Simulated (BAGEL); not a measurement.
**ZnF2 (SMILES [F][Zn][F]): B3LYP/aug-cc-pVDZ (density fitting with qzvpp-jkfit)**

What is the energy change on altering one bond length of ZnF2 at B3LYP/aug-cc-pVDZ (density fitting with qzvpp-jkfit)? 

Program for the calculation: BAGEL 1.2.2.

10 further runs of the same task are left out: 4 that didn't finish, 6 set aside as unsound or not needed.

**1. The system as given**

ZnF2: 3 atoms, total charge 0, spin state singlet. SMILES: `[F][Zn][F]`. The coordinates come from a PBE0-D4/def2-TZVP relaxation.

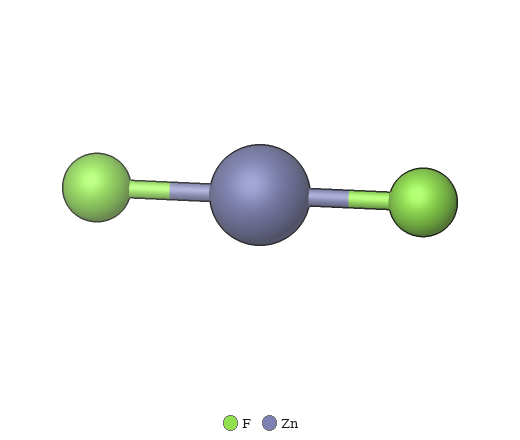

Viewed from a chosen angle; fluorine green, zinc blue.

**2. A single-point energy at B3LYP/aug-cc-pVDZ (density fitting with qzvpp-jkfit)**

Input file dft.json:

```json
{ "bagel" : [

{
  "title" : "molecule",
  "basis" : "aug-cc-pvdz.json",
  "df_basis" : "qzvpp-jkfit",
  "angstrom" : "true",
  "geometry" : [
    { "atom" : "F", "xyz" : [   -1.404900,    0.723100,   -0.697400 ] },
    { "atom" : "Zn", "xyz" : [   -0.003700,   -0.021800,   -0.004500 ] },
    { "atom" : "F", "xyz" : [    1.397700,   -0.766100,    0.688700 ] }
  ]
},
{ "title" : "ks", "xc_func" : "b3lyp" },
{ "title" : "print", "file" : "orbitals.molden", "orbitals" : "true" }

]}
```

The basis set aug-cc-pVDZ is read from a file made from the Basis Set Exchange's data (not shown).

Command:

```bash
BAGEL_NUM_THREADS=1 BAGEL dft.json > dft.out
```

Standard output:

```text
* using 1 threads per process

  ===============================================================
  ===============================================================

  *** Geometry ***

  { "atom" : "F", "xyz" : [     -2.654876,      1.366461,     -1.317895 ] },
  { "atom" : "Zn", "xyz" : [     -0.006992,     -0.041196,     -0.008504 ] },
  { "atom" : "F", "xyz" : [      2.641270,     -1.447719,      1.301454 ] },

  Number of auxiliary basis functions:      418

  Since a DF basis is specified, we compute 2- and 3-index integrals:
    o Being stored without compression. Storage requirement is 0.037 GB

  Number of basis functions:      105
  Number of electrons      :       48

    * METHOD: MOLECULE                             0.27

  *** Kohn-Sham DFT ***

    * Removing 3345 points whose weight is below 1.00e-10
    * Grid points: 41373

  === Nuclear Repulsion ===
   177.4023422763

       - DIIS with orbital gradients will be used.

  === KS iteration (b3lyp / aug-cc-pvdz.json) ===
      0      -1722.83346393          0.18461159           0.21
      1      -1759.49841613          0.22569103           0.21
      2      -1746.81841309          0.29022969           0.20
      3      -1921.53630686          0.26895933           0.21
      4      -1962.57162345          0.16253640           0.21
      5      -1949.33301566          0.21593659           0.21
      6      -1950.67819185          0.21205059           0.21
      7      -1819.96204766          0.27317320           0.21
      8      -1976.50302787          0.06884449           0.21
      9      -1974.54867194          0.09889206           0.21
     10      -1977.98386154          0.05801123           0.20
     11      -1979.07741995          0.02096856           0.20
     12      -1979.18289728          0.01047138           0.20
     13      -1979.26112560          0.00299418           0.20
     14      -1979.26581457          0.00117908           0.21
     15      -1979.26651402          0.00013337           0.21
     16      -1979.26652460          0.00002800           0.21
     17      -1979.26652515          0.00000240           0.21
     18      -1979.26652516          0.00000059           0.21
     19      -1979.26652516          0.00000040           0.21
     20      -1979.26652516          0.00000005           0.21
     21      -1979.26652516          0.00000002           0.21
     22      -1979.26652516          0.00000001           0.21
    * SCF iteration converged.

    * Permanent dipole moment:
           (    0.000198,     0.000551,     0.000285) a.u.

    * METHOD: KS                                   4.98

    * METHOD: PRINT                                0.03

  ===============================================================
```

It took 5.4 s on 1 thread of Arm Neoverse V1, shared host; peak memory 0.25 GiB.

**3. The distorted shape at the same level**

Input file job.json:

```json
{ "bagel": [

{
  "title": "molecule",
  "basis": "aug-cc-pvdz.json",
  "df_basis": "qzvpp-jkfit",
  "angstrom": true,
  "geometry": [
    { "atom": "F", "xyz": [   -2.105532,    1.095567,   -1.043866 ] },
    { "atom": "Zn", "xyz": [   -0.003700,   -0.021800,   -0.004500 ] },
    { "atom": "F", "xyz": [    1.397700,   -0.766100,    0.688700 ] }
  ]
},
{ "title": "ks", "xc_func": "b3lyp" },
{ "title": "print", "file": "orbitals.molden", "orbitals": true }

]}
```

The basis set aug-cc-pVDZ is read from a file made from the Basis Set Exchange's data (not shown).

Command:

```bash
BAGEL_NUM_THREADS=1 BAGEL job.json > job.out
```

Standard output:

```text
* using 1 threads per process

  ===============================================================
  ===============================================================

  *** Geometry ***

  { "atom" : "F", "xyz" : [     -3.978879,      2.070322,     -1.972621 ] },
  { "atom" : "Zn", "xyz" : [     -0.006992,     -0.041196,     -0.008504 ] },
  { "atom" : "F", "xyz" : [      2.641270,     -1.447719,      1.301454 ] },

  Number of auxiliary basis functions:      418

  Since a DF basis is specified, we compute 2- and 3-index integrals:
    o Being stored without compression. Storage requirement is 0.037 GB

  Number of basis functions:      105
  Number of electrons      :       48

    * METHOD: MOLECULE                             0.26

  *** Kohn-Sham DFT ***

    * Removing 2862 points whose weight is below 1.00e-10
    * Grid points: 41856

  === Nuclear Repulsion ===
   147.4216158719

       - DIIS with orbital gradients will be used.

  === KS iteration (b3lyp / aug-cc-pvdz.json) ===
      0      -1718.14765175          0.18472844           0.21
      1      -1706.33180434          0.25669406           0.20
      2      -1763.09274199          0.32485835           0.20
      3      -1931.87798765          0.15768944           0.20
      4      -1965.61653485          0.13784429           0.20
      5      -1960.49294033          0.09527865           0.20
      6      -1951.08410966          0.11704215           0.21
      7      -1935.49324611          0.19772238           0.23
      8      -1940.50883322          0.18532778           0.23
      9      -1977.17390875          0.05044545           0.22
     10      -1976.20204324          0.07820279           0.22
     11      -1967.23284804          0.07899504           0.22
     12      -1978.44172119          0.03682890           0.22
     13      -1979.13432162          0.00648770           0.23
     14      -1979.12127370          0.00836885           0.22
     15      -1979.16661267          0.00106997           0.22
     16      -1979.16738692          0.00018096           0.22
     17      -1979.16739355          0.00015767           0.20
     18      -1979.16740446          0.00003286           0.20
     19      -1979.16740512          0.00000750           0.20
     20      -1979.16740515          0.00000418           0.21
     21      -1979.16740516          0.00000098           0.21
     22      -1979.16740516          0.00000069           0.20
     23      -1979.16740516          0.00000009           0.21
     24      -1979.16740516          0.00000004           0.21
     25      -1979.16740516          0.00000001           0.21
    * SCF iteration converged.

    * Permanent dipole moment:
           (   -1.003140,     0.533920,    -0.495875) a.u.

    * METHOD: KS                                   5.73

    * METHOD: PRINT                                0.03

  ===============================================================
```

Run time: 6.3 s. Hardware: 1 thread of Arm Neoverse V1, shared host; peak memory 0.25 GiB.

**4. What came out**

Level: B3LYP/aug-cc-pVDZ (density fitting with qzvpp-jkfit).

| quantity | value |
| --- | --- |
| first shape: total energy | -1979.26653 Eh |
| first shape: dipole moment | 0.00 D |
| first shape: HOMO energy | -10.31 eV |
| first shape: LUMO energy | -2.41 eV |
| first shape: HOMO–LUMO gap | 7.90 eV |
| distorted shape: total energy | -1979.16741 Eh |
| distorted shape: dipole moment | 3.15 D |
| distorted shape: HOMO energy | -8.68 eV |
| distorted shape: LUMO energy | -4.94 eV |
| distorted shape: HOMO–LUMO gap | 3.75 eV |
| energy change with the F1–Zn2 bond stretched from 1.732 to 2.597 Å | 2.697 eV |

One bond (distorted shape) is far stretched, which a spin-restricted single reference describes badly; a broken-symmetry solution may lie lower. With the F1–Zn2 bond stretched from 1.732 to 2.597 Å the energy rises by 2.70 eV (62 kcal/mol). The first shape isn't relaxed at this level, so the change isn't measured from a minimum. A restricted reference can't describe the breaking bond well at this length.
